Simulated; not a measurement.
## Simulated STM of Al(110)-(1x3) missing row

Wanted: filled- and empty-state images of Al(110)-(1x3) missing row.

Method: plane-wave DFT, PBE, built-in PAW, in the first sound run; inputs show where later runs differ.

**1. Set-up**

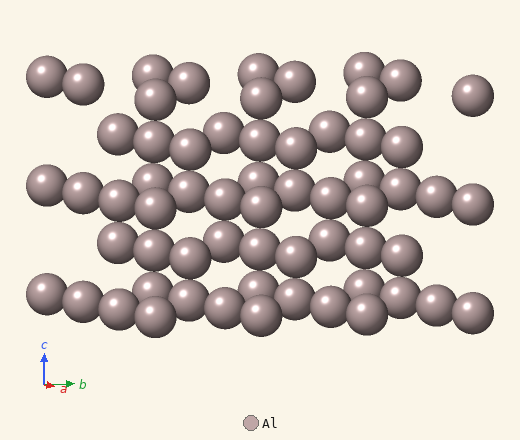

Start, viewed from the side, with the c axis up; aluminium light grey. 1×3×1 cells are drawn. Some periodic images of atoms are drawn too.

The cell holds 14 atoms: 14 Al. Its edges and angles: a = 12.150 Å, b = 2.864 Å, c = 22.728 Å, α = 90.0°, β = 90.0°, γ = 90.0°. Vacuum lies along c.

**2. Relaxing the slab**

The structure is relaxed first, because levels and dipoles at a surface follow the positions of the outer atoms.

Input file input.yaml:

```yaml
crystal:
  lattice:
    - [12.15, 0.0, 0.0]
    - [0.0, 2.8637824638, 0.0]
    - [0.0, 0.0, 22.7275649276]
  atoms:
    - { symbol: Al, position: [0.0, 0.0, 0.3739951916] }
    - { symbol: Al, position: [0.33333333, 0.0, 0.3739951916] }
    - { symbol: Al, position: [0.66666667, 0.0, 0.3739951916] }
    - { symbol: Al, position: [0.16666667, 0.5, 0.4369975958] }
    - { symbol: Al, position: [0.5, 0.5, 0.4369975958] }
    - { symbol: Al, position: [0.83333333, 0.5, 0.4369975958] }
    - { symbol: Al, position: [0.0, 0.0, 0.5] }
    - { symbol: Al, position: [0.33333333, 0.0, 0.5] }
    - { symbol: Al, position: [0.66666667, 0.0, 0.5] }
    - { symbol: Al, position: [0.16666667, 0.5, 0.5630024042] }
    - { symbol: Al, position: [0.5, 0.5, 0.5630024042] }
    - { symbol: Al, position: [0.83333333, 0.5, 0.5630024042] }
    - { symbol: Al, position: [0.0, 0.0, 0.6260048084] }
    - { symbol: Al, position: [0.33333333, 0.0, 0.6260048084] }
kpoints:
  mp_grid: { grid: [3, 10, 1] }
hamiltonian:
  xc: pbe
scf:
  occupations: { method: fermi_dirac, width: 0.1 }
  convergence: { dr2_threshold: 1.0e-08 }
efield:
  axis: 3
  dipole_correction: true
  ramp_position: 0.97
  ramp_width: 0.06
relax:
  f_tol: 0.015
  max_steps: 90
  constraints: [{ sites: [0, 1, 2, 3, 4, 5] }]
output:
  write_potential: true
  write_density: true
  volumetric_format: npy
```

On the command line:

```bash
> dft run input.yaml --threads 2 --pin off --max-ram 3072MiB --backend cpu --events-out ev --progress --plain --runs-dir out
```

Numbers of over 12 decimals in the logs are rounded to 6 here.

The log of the run:

```text
Engine: dft, aarch64-unknown-linux-gnu
Pseudopotentials: kind: paw
Pseudopotential: Al, paw, valence charge 3, recommended cutoff 420 eV (normal), Al.paw
Functional definition: PBE
  parameter kappa = 0.804
  parameter beta = 0.066725
  exchange = pbe_x(kappa = kappa, mu = beta*pi^2/3)
  correlation = pbe_c(beta = beta)
Crystal: 14 atoms, lattice volume = 790.805 Å³
Basis set: ecut = 420 eV, 15467 PW (Γ), exchange–correlation on 180×40×320 points (8 copies of the dense FFT grid, shifted against one another)
Bands: 35, of which v1, the nominal top of the filled ones, is band 21 counted from 1 (20 counted from 0)
Symmetry: 4 space group operations
Space group: Pmm2 (ITA 25), of the structure as read, at distance tolerance 9.2e-5 Å
k-points: 12 of 30
Non-local potential: Al, projectors of the file, l = 0: 2, l = 1: 2, l = 2: 1
PAW form: soft (Blöchl's): semilocal exchange-correlation on the pseudo side does not see the compensation charge
PAW one-centre angular grid: Al, 110 points (default); XC on 64 Gauss nodes
Initial density: superposition of atomic densities (neutral atoms: chi_scale 0, normalization atom), corrected by the library's trained network
Initial wavefunctions: pseudopotential atomic-orbital guess
Functional: x = pbe(κ = 0.804, μ = 0.219515), c = pbe(β = 0.066725)
SCF iter   1: F=—  HF=-7520.897447 eV  |F-HF|=—  |Δ(HF+E_count)|=         —  Δρ=1.27e-3  dr2=5.35e-2  ethr=1.77e-3  p=0.003 e·Å  D=7.65e-4 V/Å  ΔV_dip=-0.02 eV  dr2_dipole=5.47e-3  V_vac-E_F(+/−)=3.93/3.94 eV  ⟨swp⟩=13.0  Hψ=2978  notcnv=0  defer=1
efield: sawtooth ramp at fractional position 0.9700 (set: `efield.ramp_position`, or a place that a band, a saddle search or an elastic batch's reference lends), width 0.0600; the density the first Hamiltonian is built on has a dipole p = 0.003 e·Å; the dipole correction subtracts the counter field D = 7.65e-4 V/Å, which shifts the + side's vacuum level by -0.02 eV against the − side's; the planar-averaged density in the ramp window peaks in size at 8.6e-6 e/Å³
preconditioner: auto → LDOS  [metal: Δε(μ)=0.000 eV  Ē_g=5.971 eV  σ=0.100 eV  W_gap=0.00  n_scr=62 (ndim 8)  ℏωp=8.6 eV  f_vac=0.554  D(μ)=5.12/eV (n_scr^D=26)  β→1.0]
SCF iter   2: F=—  HF=-7520.896201 eV  |F-HF|=—  |Δ(HF+E_count)|=   1.25e-3  Δρ=4.21e-4  dr2=5.91e-3  ethr=1.27e-4  p=0.012 e·Å  D=2.81e-3 V/Å  ΔV_dip=-0.06 eV  dr2_dipole=2.74e-4  V_vac-E_F(+/−)=3.91/3.97 eV  ⟨swp⟩=3.3  Hψ=858  notcnv=0  defer=8
SCF iter   3: F=—  HF=-7520.896000 eV  |F-HF|=—  |Δ(HF+E_count)|=   2.01e-4  Δρ=1.12e-4  dr2=3.80e-4  ethr=1.41e-5  p=0.012 e·Å  D=2.71e-3 V/Å  ΔV_dip=-0.06 eV  dr2_dipole=1.80e-6  V_vac-E_F(+/−)=3.92/3.99 eV  ⟨swp⟩=2.2  Hψ=614  notcnv=0  defer=8
SCF iter   4: F=—  HF=-7520.896031 eV  |F-HF|=—  |Δ(HF+E_count)|=   3.09e-5  Δρ=2.30e-5  dr2=1.05e-5  ethr=9.05e-7  p=0.012 e·Å  D=2.71e-3 V/Å  ΔV_dip=-0.06 eV  dr2_dipole=1.89e-6  V_vac-E_F(+/−)=3.92/3.98 eV  ⟨swp⟩=2.5  Hψ=725  notcnv=0  defer=8
SCF iter   5: F=—  HF=-7520.896558 eV  |F-HF|=—  |Δ(HF+E_count)|=   5.26e-4  Δρ=4.97e-6  dr2=6.43e-7  ethr=2.49e-8  p=0.012 e·Å  D=2.78e-3 V/Å  ΔV_dip=-0.06 eV  dr2_dipole=1.56e-7  V_vac-E_F(+/−)=3.92/3.98 eV  ⟨swp⟩=2.8  Hψ=767  notcnv=0  defer=8
SCF iter   6: F=—  HF=-7520.896581 eV  |F-HF|=—  |Δ(HF+E_count)|=   2.32e-5  Δρ=1.36e-6  dr2=3.89e-8  ethr=1.53e-9  p=0.012 e·Å  D=2.76e-3 V/Å  ΔV_dip=-0.06 eV  dr2_dipole=6.27e-9  V_vac-E_F(+/−)=3.92/3.98 eV  ⟨swp⟩=2.6  Hψ=719  notcnv=0  defer=8
SCF iter   7: F=-7520.896581 eV  HF=-7520.896581 eV  |F-HF|=6.41e-9  |Δ(HF+E_count)|=   7.29e-8  Δρ=2.87e-7  dr2=1.62e-9  ethr=2.38e-11  p=0.012 e·Å  D=2.77e-3 V/Å  ΔV_dip=-0.06 eV  dr2_dipole=6.20e-11  V_vac-E_F(+/−)=3.92/3.98 eV  ⟨swp⟩=10.1  Hψ=2874  notcnv=0
SCF 1 converged in 7 iterations: F = -7520.896581 eV  dr2 = 1.62e-9
  greatest PAW one-centre occupation: 0.486 electrons in one spin orbital (limit 2), on the Al atom at site 2 (counted from 0), in its partial waves of l = 0
relax step   1: F+E_penalty+E_count = -7520.89658091 eV  Δ(F+E_penalty+E_count) = +0.000e0 eV  max|allowed force component| = 3.761e-1 eV/Å  Δτ_max = 0.0000 Å  (7 SCF iters, accepted)
Initial density: handed on by an earlier stage of this run
Initial wavefunctions: those handed on with the density
iter 1 solved again at ethr=3.10e-4 eV; its pass at ethr=3.10e-3 eV (dr2=1.30e-1 eV) is discarded
SCF iter   1: F=—  HF=-7520.969426 eV  |F-HF|=—  |Δ(HF+E_count)|=         —  Δρ=2.11e-3  dr2=1.44e-1  ethr=3.10e-4  p=0.012 e·Å  D=2.77e-3 V/Å  ΔV_dip=-0.06 eV  dr2_dipole=4.98e-3  V_vac-E_F(+/−)=3.98/4.04 eV  ⟨swp⟩=1.6  Hψ=2018  notcnv=0  defer=7
efield: sawtooth ramp at fractional position 0.9700 (set: `efield.ramp_position`, or a place that a band, a saddle search or an elastic batch's reference lends), width 0.0600; the density the first Hamiltonian is built on has a dipole p = 0.012 e·Å; the dipole correction subtracts the counter field D = 2.77e-3 V/Å, which shifts the + side's vacuum level by -0.06 eV against the − side's; the planar-averaged density in the ramp window peaks in size at 9.9e-8 e/Å³
preconditioner: auto → LDOS  [metal: Δε(μ)=0.072 eV  Ē_g=6.050 eV  σ=0.100 eV  W_gap=0.18  n_scr=62 (ndim 8)  ℏωp=8.6 eV  f_vac=0.565  D(μ)=4.83/eV (n_scr^D=22)  β→1.0]
SCF iter   2: F=—  HF=-7520.950946 eV  |F-HF|=—  |Δ(HF+E_count)|=   1.85e-2  Δρ=8.40e-4  dr2=2.59e-2  ethr=3.10e-4  p=0.024 e·Å  D=5.38e-3 V/Å  ΔV_dip=-0.12 eV  dr2_dipole=2.89e-4  V_vac-E_F(+/−)=3.91/4.03 eV  ⟨swp⟩=2.8  Hψ=666  notcnv=0  defer=7
SCF iter   3: F=—  HF=-7520.947734 eV  |F-HF|=—  |Δ(HF+E_count)|=   3.21e-3  Δρ=1.90e-4  dr2=1.51e-3  ethr=6.17e-5  p=0.010 e·Å  D=2.34e-3 V/Å  ΔV_dip=-0.05 eV  dr2_dipole=3.79e-5  V_vac-E_F(+/−)=3.98/4.03 eV  ⟨swp⟩=2.4  Hψ=683  notcnv=0  defer=7
SCF iter   4: F=—  HF=-7520.947591 eV  |F-HF|=—  |Δ(HF+E_count)|=   1.44e-4  Δρ=4.07e-5  dr2=4.58e-5  ethr=3.60e-6  p=0.011 e·Å  D=2.52e-3 V/Å  ΔV_dip=-0.06 eV  dr2_dipole=2.27e-6  V_vac-E_F(+/−)=3.97/4.03 eV  ⟨swp⟩=2.2  Hψ=752  notcnv=0  defer=7
SCF iter   5: F=—  HF=-7520.947879 eV  |F-HF|=—  |Δ(HF+E_count)|=   2.88e-4  Δρ=1.11e-5  dr2=1.54e-6  ethr=1.09e-7  p=0.010 e·Å  D=2.40e-3 V/Å  ΔV_dip=-0.05 eV  dr2_dipole=3.94e-8  V_vac-E_F(+/−)=3.98/4.03 eV  ⟨swp⟩=2.8  Hψ=690  notcnv=0  defer=7
SCF iter   6: F=—  HF=-7520.947905 eV  |F-HF|=—  |Δ(HF+E_count)|=   2.56e-5  Δρ=2.60e-6  dr2=1.75e-7  ethr=3.66e-9  p=0.010 e·Å  D=2.35e-3 V/Å  ΔV_dip=-0.05 eV  dr2_dipole=3.48e-9  V_vac-E_F(+/−)=3.98/4.03 eV  ⟨swp⟩=2.4  Hψ=739  notcnv=0  defer=8
[...]
SCF iter   4: F=—  HF=-7520.964660 eV  |F-HF|=—  |Δ(HF+E_count)|=   1.49e-5  Δρ=1.64e-5  dr2=8.49e-6  ethr=6.44e-7  p=0.011 e·Å  D=2.42e-3 V/Å  ΔV_dip=-0.06 eV  dr2_dipole=8.86e-9  V_vac-E_F(+/−)=3.96/4.01 eV  ⟨swp⟩=2.5  Hψ=671  notcnv=0  defer=10
SCF iter   5: F=—  HF=-7520.965041 eV  |F-HF|=—  |Δ(HF+E_count)|=   3.82e-4  Δρ=4.66e-6  dr2=3.94e-7  ethr=2.02e-8  p=0.011 e·Å  D=2.45e-3 V/Å  ΔV_dip=-0.06 eV  dr2_dipole=6.82e-8  V_vac-E_F(+/−)=3.96/4.01 eV  ⟨swp⟩=2.7  Hψ=756  notcnv=0  defer=10
SCF iter   6: F=—  HF=-7520.965042 eV  |F-HF|=—  |Δ(HF+E_count)|=   5.55e-7  Δρ=1.32e-6  dr2=4.53e-8  ethr=9.39e-10  p=0.011 e·Å  D=2.47e-3 V/Å  ΔV_dip=-0.06 eV  dr2_dipole=3.72e-9  V_vac-E_F(+/−)=3.96/4.01 eV  ⟨swp⟩=2.7  Hψ=753  notcnv=0  defer=10
SCF iter   7: F=-7520.965042 eV  HF=-7520.965042 eV  |F-HF|=3.40e-9  |Δ(HF+E_count)|=   6.58e-8  Δρ=2.39e-7  dr2=1.12e-9  ethr=2.38e-11  p=0.011 e·Å  D=2.48e-3 V/Å  ΔV_dip=-0.06 eV  dr2_dipole=1.39e-10  V_vac-E_F(+/−)=3.96/4.01 eV  ⟨swp⟩=10.4  Hψ=2780  notcnv=0
SCF 3 converged in 7 iterations: F = -7520.965042 eV  dr2 = 1.12e-9
relax step   3: F+E_penalty+E_count = -7520.96504211 eV  Δ(F+E_penalty+E_count) = -1.714e-2 eV  max|allowed force component| = 3.031e-2 eV/Å  Δτ_max = 0.0498 Å  (7 SCF iters, accepted)
SCF iter   1: F=—  HF=-7520.964951 eV  |F-HF|=—  |Δ(HF+E_count)|=         —  Δρ=8.21e-5  dr2=3.23e-4  ethr=4.56e-6  p=0.011 e·Å  D=2.48e-3 V/Å  ΔV_dip=-0.06 eV  dr2_dipole=2.39e-5  V_vac-E_F(+/−)=3.96/4.01 eV  ⟨swp⟩=2.3  Hψ=1010  notcnv=0  defer=10
efield: sawtooth ramp at fractional position 0.9700 (set: `efield.ramp_position`, or a place that a band, a saddle search or an elastic batch's reference lends), width 0.0600; the density the first Hamiltonian is built on has a dipole p = 0.011 e·Å; the dipole correction subtracts the counter field D = 2.48e-3 V/Å, which shifts the + side's vacuum level by -0.06 eV against the − side's; the planar-averaged density in the ramp window peaks in size at 1.3e-7 e/Å³
preconditioner: auto → LDOS  [metal: Δε(μ)=0.064 eV  Ē_g=6.009 eV  σ=0.100 eV  W_gap=0.16  n_scr=62 (ndim 8)  ℏωp=8.6 eV  f_vac=0.561  D(μ)=4.83/eV (n_scr^D=22)  β→1.0]
SCF iter   2: F=—  HF=-7520.964899 eV  |F-HF|=—  |Δ(HF+E_count)|=   5.22e-5  Δρ=3.65e-5  dr2=4.56e-5  ethr=7.70e-7  p=0.011 e·Å  D=2.44e-3 V/Å  ΔV_dip=-0.06 eV  dr2_dipole=5.62e-7  V_vac-E_F(+/−)=3.96/4.01 eV  ⟨swp⟩=2.7  Hψ=746  notcnv=0  defer=10
SCF iter   3: F=—  HF=-7520.965267 eV  |F-HF|=—  |Δ(HF+E_count)|=   3.68e-4  Δρ=7.36e-6  dr2=1.98e-6  ethr=1.09e-7  p=0.011 e·Å  D=2.48e-3 V/Å  ΔV_dip=-0.06 eV  dr2_dipole=9.24e-9  V_vac-E_F(+/−)=3.96/4.01 eV  ⟨swp⟩=2.5  Hψ=666  notcnv=0  defer=10
SCF iter   4: F=—  HF=-7520.965288 eV  |F-HF|=—  |Δ(HF+E_count)|=   2.08e-5  Δρ=1.45e-6  dr2=6.06e-8  ethr=4.73e-9  p=0.011 e·Å  D=2.49e-3 V/Å  ΔV_dip=-0.06 eV  dr2_dipole=4.16e-9  V_vac-E_F(+/−)=3.96/4.01 eV  ⟨swp⟩=2.0  Hψ=670  notcnv=0  defer=10
SCF iter   5: F=-7520.965288 eV  HF=-7520.965288 eV  |F-HF|=7.88e-9  |Δ(HF+E_count)|=   9.03e-8  Δρ=3.55e-7  dr2=2.78e-9  ethr=2.38e-11  p=0.011 e·Å  D=2.49e-3 V/Å  ΔV_dip=-0.06 eV  dr2_dipole=2.18e-10  V_vac-E_F(+/−)=3.96/4.01 eV  ⟨swp⟩=10.8  Hψ=2842  notcnv=0
SCF 4 converged in 5 iterations: F = -7520.965288 eV  dr2 = 2.78e-9
relax step   4: F+E_penalty+E_count = -7520.96528802 eV  Δ(F+E_penalty+E_count) = -2.459e-4 eV  max|allowed force component| = 6.208e-3 eV/Å  Δτ_max = 0.0078 Å  (5 SCF iters, accepted)
NSCF: frozen V_eff on 12 k-points
the band table was solved once a step of the walk had ended and its energy, with any forces and stress, was formed, with the checks that follow a solve (2943 applications of the Hamiltonian). They found nothing against the state; the energy, forces and stress were not computed again (output.eigenvalues in the input reference)
WARN: The output density's exchange-correlation potential varies sharply where the density is thin. Do not read a vacuum level from v_tot or v_xc, or from such a field of the output density. On a cell that repeats whose density bears no net charge and no dipole along the vacuum's axis use v_es (v_loc + v_h of the components); under efield.dipole_correction with no amplitude use v_es + v_field, which holds any externa [...]
SCF converged after 5 iterations
Free energy (F): -7520.965288 eV
Harris-Foulkes:  -7520.965288 eV  (|F-HF|=7.88e-9)
Internal energy: -7520.798009 eV  (E = F + TS)
E sigma→0 (E₀):  -7520.881648 eV
Entropy (-TS):   -0.167279 eV (-11.949 meV/atom)
Fermi energy:    -0.421638 eV
Dipole field:    D = 0.002502 V/Å  (p = 0.010934 e·Å, saw-weighted, corrected)
Work function:   Φ+ = 3.9556 eV   Φ− = 4.0125 eV
Levels:          The Fermi level and band energies are counted from a zero that moves with the ramp; work functions are not
--- Per-component energies (eV) ---
  E_band       = -189.276071
  E_kinetic    = 298.793080
  E_local      = -8395.130323  (includes V_loc(G=0)·N_el)
  E_nonlocal   = 147.303254
  E_hartree    = 4099.913535
  E_xc         = -544.309384
  E_vxc        = -389.207907  (∫ρ·V_xc dr)
  E_paw        = -6542.174371  (= ΣΔE_a)
  E_vpaw       = -50.886591  (= ΣTr[D̂ρ^β])
  E_aug_tail   = -0.000030  (compensation charges beyond the density's cutoff)
  E_efield     = 0.000014  (sawtooth field / dipole correction)
  E_vefield    = 0.025021  (∫n·V_field dr)
  E_ewald      = 3414.806217
  E_smearing   = -0.167279  (= −TS)
  E_closure    = 0.000000  (closes the sum)
  Σ components = -7520.965288   (vs F -7520.965288, Δ=0.00e0)
--- Forces (eV/Å), atoms counted from 1 ---
  atom   1  Al     0.02092407     0.00000000     0.13487562
  atom   2  Al    -0.02092407     0.00000000     0.13487562
  atom   3  Al     0.00000000     0.00000000     0.39688836
  atom   4  Al     0.00000000     0.00000000    -0.16354425
  atom   5  Al     0.15328743     0.00000000    -0.25018557
  atom   6  Al    -0.15328743     0.00000000    -0.25018557
  atom   7  Al     0.00119231     0.00000000    -0.00121614
  atom   8  Al    -0.00119231     0.00000000    -0.00121614
  atom   9  Al     0.00000000     0.00000000    -0.00112872
  atom  10  Al     0.00000000     0.00000000     0.00620833
  atom  11  Al    -0.00057281     0.00000000     0.00023216
  atom  12  Al     0.00057281     0.00000000     0.00023216
  atom  13  Al    -0.00073776     0.00000000    -0.00291933
  atom  14  Al     0.00073776     0.00000000    -0.00291933
  max |Σ_I F_I| component: 2.78e-6 eV/Å
--- Band table (eV; the first three rows and the last of 12) ---
  k-point 0: bands = [... 17 lower, -2.2584, -1.4888, -1.0990, -0.7027, -0.1720, 0.0615, 0.4946, 0.7423, ... 10 higher]
  k-point 1: bands = [... 17 lower, -2.0912, -1.3252, -0.9316, -0.5376, -0.0085, 0.2180, 0.6586, 0.9082, ... 10 higher]
  k-point 2: bands = [... 17 lower, -1.5933, -0.9419, -0.4482, -0.0496, 0.2682, 0.5239, 0.5904, 1.0585, ... 10 higher]
  k-point 11: bands = [... 17 lower, -1.7120, -1.3950, -1.1882, -1.1787, -0.9066, -0.1214, -0.0895, 0.2012, ... 10 higher]
--- Relaxed structure (4 steps of the walk, 4 accepted, 0 SCFs on fresh bases) ---
  F+E_penalty+E_count = -7520.96528802 eV   max|allowed force component| = 6.208e-3 eV/Å
  atoms:
    - { symbol: Al, position: [1.6666666697544891e-9, 0.0, 0.3739951916] }
    - { symbol: Al, position: [0.333333, 0.0, 0.3739951916] }
    - { symbol: Al, position: [0.666667, 0.0, 0.3739951916] }
    - { symbol: Al, position: [0.166667, 0.5, 0.4369975958] }
    - { symbol: Al, position: [0.500000, 0.5, 0.4369975958] }
    - { symbol: Al, position: [0.833333, 0.5, 0.4369975958] }
    - { symbol: Al, position: [0.00055877, 0.0, 0.497655] }
    - { symbol: Al, position: [0.332775, 0.0, 0.497655] }
    - { symbol: Al, position: [0.666667, 0.0, 0.502929] }
    - { symbol: Al, position: [0.166667, 0.5, 0.561772] }
    - { symbol: Al, position: [0.502853, 0.5, 0.560565] }
    - { symbol: Al, position: [0.830481, 0.5, 0.560565] }
    - { symbol: Al, position: [-0.00198052, 0.0, 0.619679] }
    - { symbol: Al, position: [0.335314, 0.0, 0.619679] }
```

Elapsed: 53 s, on 2 threads of Arm Neoverse V2, shared host; peak memory 0.88 GiB; 1.7 min of CPU time.

The steps of the relaxation:

| step | energy less that of the first step (eV) | largest force component (eV/Å) |
| --- | --- | --- |
| 1 | 0.0000 | 0.3761 |
| 2 | -0.0513 | 0.1942 |
| 3 | -0.0685 | 0.0303 |
| 4 | -0.0687 | 0.0062 |

The run keeps the 4 symmetry operations that it works with, so distortions that break them were not tested.

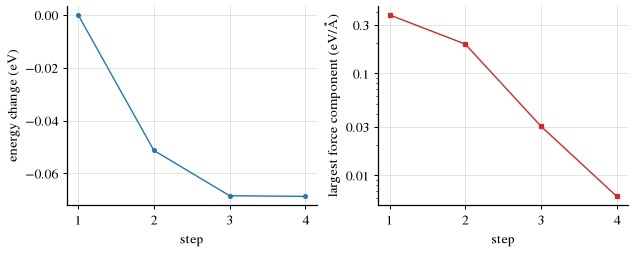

Energy and largest force along the relaxation.

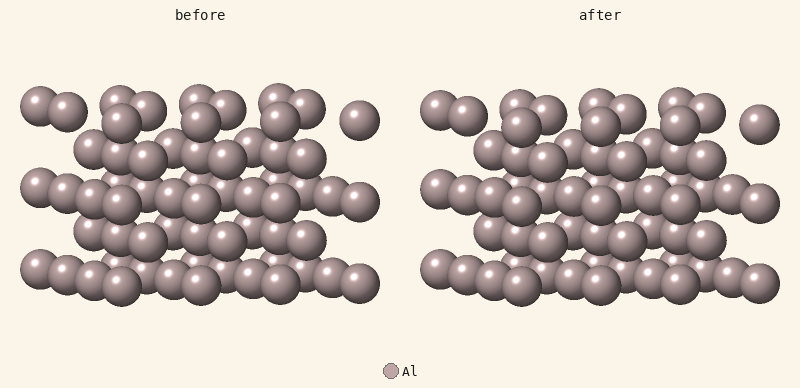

The structure before and after the relaxation, drawn at the same scale.

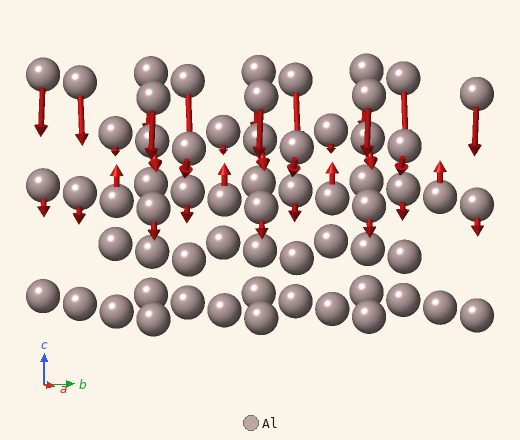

Displacements in the relaxation, exaggerated; the longest in the cell stands for 0.15 Å. 1×3×1 cells are drawn. Some periodic images of atoms are drawn too.

The atoms that moved most (Å):

| atom | dx | dy | dz | length |
| --- | --- | --- | --- | --- |
| Al14 | 0.024 | 0.000 | -0.144 | 0.146 |
| Al13 | -0.024 | 0.000 | -0.144 | 0.146 |
| Al9 | 0.000 | 0.000 | 0.067 | 0.067 |
| Al11 | 0.035 | 0.000 | -0.055 | 0.065 |
| Al12 | -0.035 | 0.000 | -0.055 | 0.065 |
| Al7 | 0.007 | 0.000 | -0.053 | 0.054 |
| Al8 | -0.007 | 0.000 | -0.053 | 0.054 |
| Al10 | 0.000 | 0.000 | -0.028 | 0.028 |

Final coordinates:

```cif
data_structure
_symmetry_space_group_name_H-M 'P 1'
_symmetry_Int_Tables_number 1
_cell_length_a 12.1500
_cell_length_b 2.8638
_cell_length_c 22.7276
_cell_angle_alpha 90.000
_cell_angle_beta 90.000
_cell_angle_gamma 90.000
_cell_volume 790.80
loop_
_atom_site_label
_atom_site_type_symbol
_atom_site_fract_x
_atom_site_fract_y
_atom_site_fract_z
_atom_site_occupancy
Al1 Al 0.00000 0.00000 0.37400 1
Al2 Al 0.33333 0.00000 0.37400 1
Al3 Al 0.66667 0.00000 0.37400 1
Al4 Al 0.16667 0.50000 0.43700 1
Al5 Al 0.50000 0.50000 0.43700 1
Al6 Al 0.83333 0.50000 0.43700 1
Al7 Al 0.00056 0.00000 0.49765 1
Al8 Al 0.33277 0.00000 0.49765 1
Al9 Al 0.66667 0.00000 0.50293 1
Al10 Al 0.16667 0.50000 0.56177 1
Al11 Al 0.50285 0.50000 0.56056 1
Al12 Al 0.83048 0.50000 0.56056 1
Al13 Al 0.99802 0.00000 0.61968 1
Al14 Al 0.33531 0.00000 0.61968 1
```

Numbers from this step:

```
energy at zero smearing        : -7520.8816 eV
work function, upper face      : 3.956 eV
work function, lower face      : 4.012 eV
dipole along the normal        : 0.01093 e·Å
step between the vacuum levels : -0.05686 eV
```

The relaxation took 4 steps and lowered the energy by 0.069 eV; the largest force on the free atoms ends at 0.0062 eV/Å.

The work function of the upper face is 3.96 eV.

(Part 1 of 3 ends here.)

[Logs are printed without paths, hosts, clocks, repeated set-up lines and the standing remarks that a program may print on its own settings, such as how far it seeks lower states.]

[Hosts, paths, dates, database ids (printed as entryN), source tags and the programs' standing remarks are cut or masked in the printed files.]
